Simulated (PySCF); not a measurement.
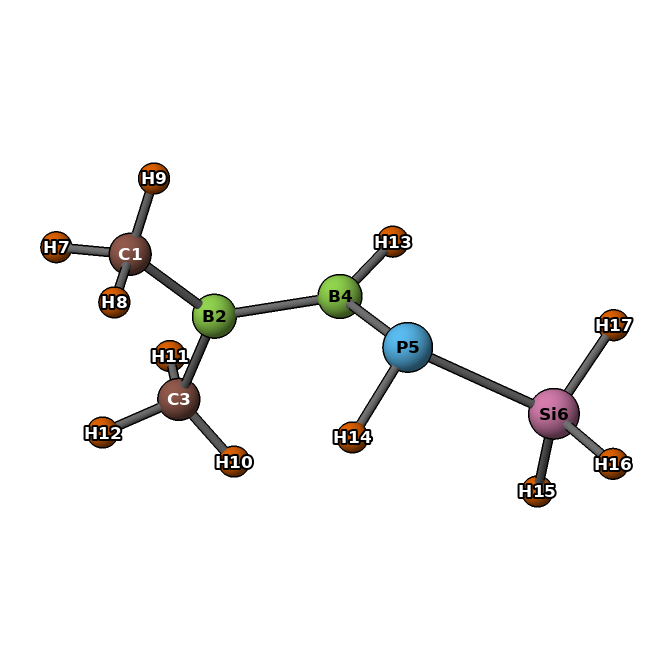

The questions are on isotropic NMR shieldings of the H atoms. The computed structure is the end point of a PBE0-D3(BJ)/def2-SVP optimisation. No frequency run is at hand to confirm it as a minimum. Level of theory: GIAO PBE0/pcSseg-1 NMR shielding, non-relativistic, gas phase (PySCF 2.14.0).

### Which H atom is the most shielded (lowest chemical shift)?

H8, H11 (30.65 ppm).

### Which H atom is the least shielded (highest chemical shift)?

H13 (21.29 ppm).

### How wide is the range of H shifts?

9.36 ppm.

Give the isotropic NMR shieldings of the H atoms atom by atom.

| atom | σ (ppm) |
| --- | --- |
| H7 | 30.14 |
| H8 | 30.65 |
| H9 | 29.80 |
| H10 | 29.86 |
| H11 | 30.65 |
| H12 | 30.16 |
| H13 | 21.29 |
| H14 | 28.27 |
| H15 | 27.03 |
| H16 | 27.10 |
| H17 | 26.92 |

Run time: the PBE0/pcSseg-1 NMR shielding run behind this (17 atoms in its input) took 22 s (wall time) on one thread (processor not recorded).
